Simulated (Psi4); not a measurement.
# C5H10O (tetrahydropyran): HF/STO-3G

What is the vertical ionisation energy of C5H10O (tetrahydropyran) at HF/STO-3G? 

The results are computed with Psi4 1.11.

## 1. The molecule

C5H10O: 16 atoms, total charge 0, spin state singlet. As SMILES, `C1CCOCC1`. The shape is that of a PBE0-D4/def2-TZVP optimisation. This is one conformer, not always the lowest.

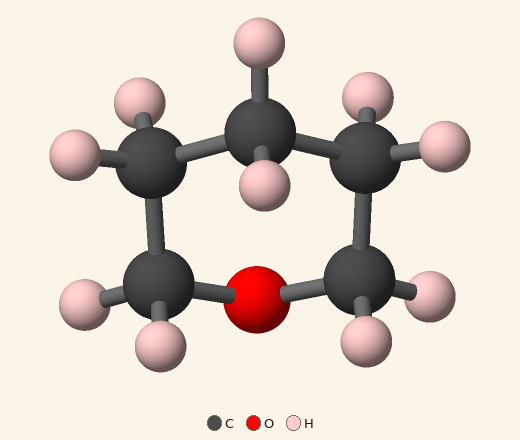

The structure, seen from a chosen angle (carbon dark grey, oxygen red, hydrogen pink).

## 2. Energy and forces at HF/STO-3G

The input, job.py:

```python
import psi4

psi4.set_memory(2200000000)
psi4.set_num_threads(1)
psi4.set_output_file('output.dat', False)

mol = psi4.geometry("""
C
C 1 1.522715
C 2 1.517642 1 110.11585
O 3 1.409481 2 111.94998 1 -56.02472
C 4 1.409484 3 111.8841 2 60.23443
C 5 1.51764 4 111.94997 3 -60.23465
H 1 1.097342 2 109.18523 3 -67.87574
H 1 1.09335 7 106.69556 2 119.93051
H 2 1.094367 3 109.61051 4 -178.57856
H 2 1.095387 9 107.30406 3 117.95352
H 3 1.103197 4 109.55877 5 -61.65296
H 3 1.091987 11 107.82967 4 115.29239
H 5 1.103196 4 109.55864 3 61.65277
H 5 1.091986 13 107.82985 4 -115.29265
H 6 1.094365 5 109.61024 14 -62.53965
H 6 1.095393 15 107.30434 5 -117.95383
symmetry c1
""")

psi4.set_options({
    'basis': 'STO-3G',
    'reference': 'rhf',
    'puream': True,
    'e_convergence': 1e-09,
    'd_convergence': 1e-08,
    'scf_type': 'pk',
})

e, wfn = psi4.gradient("hf", molecule=mol, return_wfn=True)
psi4.oeprop(wfn, "WIBERG_LOWDIN_INDICES", "MAYER_INDICES", "QUADRUPOLE")
print('gradient / Eh bohr^-1')
print(e.np.round(6))
print(f'energy = {wfn.energy():.10f} Eh')
```

Started as:

```bash
$ python job.py
```

output.dat:

```text
[...]
  Running in c1 symmetry.
[...]
  Nuclear repulsion =  261.391294511192541
[...]
  Multiplicity = 1
[...]
  Nalpha       = 24
  Nbeta        = 24
[...]
    Number of basis functions: 40
[...]
   @RHF iter   1:  -266.66896997604499   -4.81408e+00   7.51754e-03 ADIIS/DIIS
[...]
   @RHF iter  10:  -266.73169458071175   -4.54747e-13   3.26945e-09 DIIS
[...]
    Orbital Energies [Eh]
    ---------------------
    Doubly Occupied:
       1A    -20.253193     2A    -11.087932     3A    -11.087678
       4A    -11.047121     5A    -11.045001     6A    -11.044901
       7A     -1.308447     8A     -1.040711     9A     -0.985976
      10A     -0.838388    11A     -0.815599    12A     -0.734834
      13A     -0.636198    14A     -0.592526    15A     -0.587641
      16A     -0.574463    17A     -0.521670    18A     -0.504373
      19A     -0.485002    20A     -0.462639    21A     -0.441639
      22A     -0.413768    23A     -0.365593    24A     -0.316810
[...]
  @RHF Final Energy:  -266.73169458071175
   => Energetics <=
    Nuclear Repulsion Energy =            261.3912945111925410
    One-Electron Energy =                -881.8617682847506103
    Two-Electron Energy =                 353.7387791928463230
    Total Energy =                       -266.7316945807117463
[...]
  -Total Gradient:
     Atom            X                  Y                   Z
    ------   -----------------  -----------------  -----------------
       1       -0.020018189856    -0.011130187044     0.015878151087
       2       -0.000052261589    -0.029931778141    -0.015559232348
       3       -0.022035771090     0.015929428133    -0.005790461135
       4        0.028718489548     0.016299798615    -0.022915587910
       5       -0.013867722528     0.022346329497     0.009003538579
       6        0.021072695683    -0.013337251814     0.022715757579
       7        0.006465182892    -0.002327670427    -0.002557745104
       8        0.001125639100     0.004502575078    -0.002573324678
       9        0.004485353620     0.002606274214     0.003339514073
      10       -0.005282397482     0.002503117296     0.003018210382
      11        0.001439065399    -0.003989447902    -0.003105517267
      12       -0.000758465342    -0.001837133978    -0.001293463207
[...]
 Multipole Moments:
 ------------------------------------------------------------------------------------
     Multipole            Electronic (a.u.)      Nuclear  (a.u.)        Total (a.u.)
 ------------------------------------------------------------------------------------
 L = 1.  Multiply by 2.5417464519 to convert [e a0] to [Debye]
 Dipole X            :         -1.5010640            1.8324491            0.3313851
 Dipole Y            :         -2.1945130            2.4856752            0.2911622
 Dipole Z            :          1.7801386           -2.0893064           -0.3091678
 Magnitude           :                                                    0.5386801
 L = 2.  Multiply by 1.3450342976 to convert [e a0^2] to [Debye ang]
 Quadrupole XX       :       -108.8594670           82.0869257          -26.7725413
 Quadrupole XY       :        -59.9529144           59.2815613           -0.6713532
[...]
```

The script printed:

```text
gradient / Eh bohr^-1
[[-2.0018e-02 -1.1130e-02  1.5878e-02]
 [-5.2000e-05 -2.9932e-02 -1.5559e-02]
 [-2.2036e-02  1.5929e-02 -5.7900e-03]
 [ 2.8718e-02  1.6300e-02 -2.2916e-02]
 [-1.3868e-02  2.2346e-02  9.0040e-03]
 [ 2.1073e-02 -1.3337e-02  2.2716e-02]
 [ 6.4650e-03 -2.3280e-03 -2.5580e-03]
 [ 1.1260e-03  4.5030e-03 -2.5730e-03]
 [ 4.4850e-03  2.6060e-03  3.3400e-03]
 [-5.2820e-03  2.5030e-03  3.0180e-03]
 [ 1.4390e-03 -3.9890e-03 -3.1060e-03]
 [-7.5800e-04 -1.8370e-03 -1.2930e-03]
 [ 4.4270e-03 -1.6410e-03  2.3100e-03]
 [ 1.0970e-03 -3.7800e-04  2.0670e-03]
 [-6.5000e-04 -1.4300e-03 -5.9640e-03]
 [-6.1660e-03  1.8150e-03  1.4270e-03]]
energy = -266.7316945807 Eh
```

Run time: 2.9 s. Hardware: 1 thread of Intel Xeon Platinum 8559C (Emerald Rapids), shared host; peak memory 0.18 GiB.

## 3. The doublet cation: a single-point energy at UHF/STO-3G

The input, calc.in:

```
memory 2.2 GB

molecule system {
  1 2
  C     -0.135890     0.977550     0.755900
  C     -1.307710     0.402510    -0.028210
  C     -1.037740    -1.048650    -0.381040
  O      0.169440    -1.202150    -1.092230
  C      1.278580    -0.752330    -0.347840
  C      1.164570     0.718780     0.007220
  H     -0.088090     0.493660     1.739630
  H     -0.275260     2.046560     0.938130
  H     -2.238200     0.474570     0.543310
  H     -1.449450     0.969920    -0.954400
  H     -1.003230    -1.654520     0.540250
  H     -1.823930    -1.456200    -1.019980
  H      1.371700    -1.350700     0.574290
  H      2.159730    -0.946580    -0.962880
  H      2.030470     1.020640     0.604490
  H      1.185000     1.306940    -0.916650
  symmetry c1
}

set {
  basis         STO-3G
  reference     uhf
  puream        true
  e_convergence 1e-09
  d_convergence 1e-08
  scf_type      pk
  maxiter       100
}

E, wfn = energy("scf", return_wfn=True)
oeprop(wfn, "MAYER_INDICES", "DIPOLE", "LOWDIN_CHARGES")
```

Started as:

```bash
$ psi4 -i calc.in -o calc.out -n 1
```

calc.out:

```text
[...]
  Running in c1 symmetry.
[...]
  Nuclear repulsion =  261.391276086699577
[...]
  Multiplicity = 2
[...]
  Nalpha       = 24
  Nbeta        = 23
[...]
    Number of basis functions: 40
[...]
   @UHF iter   1:  -266.38169271905349   -4.52680e+00   8.97908e-03 ADIIS/DIIS
[...]
   @UHF iter  17:  -266.51061289307927   -1.36424e-12   8.82633e-09 DIIS
[...]
   @S^2 Observed:                7.588504290E-01
[...]
    Orbital Energies [Eh]
    ---------------------
    Alpha Occupied:
       1A    -20.853190     2A    -11.376188     3A    -11.375920
       4A    -11.272560     5A    -11.272473     6A    -11.243688
       7A     -1.793159     8A     -1.276501     9A     -1.267150
      10A     -1.094277    11A     -1.085756    12A     -1.035684
      13A     -0.963767    14A     -0.906037    15A     -0.898976
      16A     -0.809283    17A     -0.796587    18A     -0.777123
      19A     -0.747750    20A     -0.737526    21A     -0.695467
      22A     -0.639760    23A     -0.638402    24A     -0.634774
    Alpha Virtual:
      25A      0.206819    26A      0.295816    27A      0.356815
[...]
  @UHF Final Energy:  -266.51061289307927
   => Energetics <=
    Nuclear Repulsion Energy =            261.3912760866995768
    One-Electron Energy =                -868.6580497483182626
    Two-Electron Energy =                 340.7561607685394165
    Total Energy =                       -266.5106128930792693
  UHF NO Occupations:
  HONO-2 :   22  A 1.9986723
  HONO-1 :   23  A 1.9982912
[...]
 Multipole Moments:
 ------------------------------------------------------------------------------------
     Multipole            Electronic (a.u.)      Nuclear  (a.u.)        Total (a.u.)
 ------------------------------------------------------------------------------------
 L = 1.  Multiply by 2.5417464519 to convert [e a0] to [Debye]
 Dipole X            :          0.4545397           -0.3532148            0.1013250
 Dipole Y            :         -3.2345401            2.4484875           -0.7860526
 Dipole Z            :         -2.8430978            2.7895883           -0.0535095
 Magnitude           :                                                    0.7943606
[...]
```

Run time: 2.5 s. Hardware: 1 thread of Intel Xeon Platinum 8559C (Emerald Rapids), shared host; peak memory 0.18 GiB.

## 4. What came out

At HF/STO-3G:

| quantity | value |
| --- | --- |
| singlet C5H10O: total energy | -266.73169 Eh |
| singlet C5H10O: dipole moment | 1.37 D |
| singlet C5H10O: HOMO energy | -8.62 eV |
| singlet C5H10O: LUMO energy | 14.96 eV |
| singlet C5H10O: HOMO–LUMO gap | 23.58 eV |
| singlet C5H10O: largest force on an atom | 2.067 eV/Å |
| doublet cation: total energy | -266.51061 Eh |
| doublet cation: HOMO energy (highest over α and β) | -17.22 eV |
| doublet cation: LUMO energy (lowest over α and β) | -3.06 eV |
| doublet cation: ⟨S²⟩ | 0.759 |
| vertical ionisation energy (to the doublet cation) | 6.016 eV |

What this shows: Removing an electron at fixed nuclei costs 6.02 eV (580 kJ/mol). The largest force (singlet C5H10O) is 2.07 eV/Å: the shape isn't a stationary point for this species at this level. −ε(HOMO) before ionisation, 8.62 eV, is 2.60 eV above this ionisation energy. In a minimal basis such a difference can be off by several eV, whatever the method.
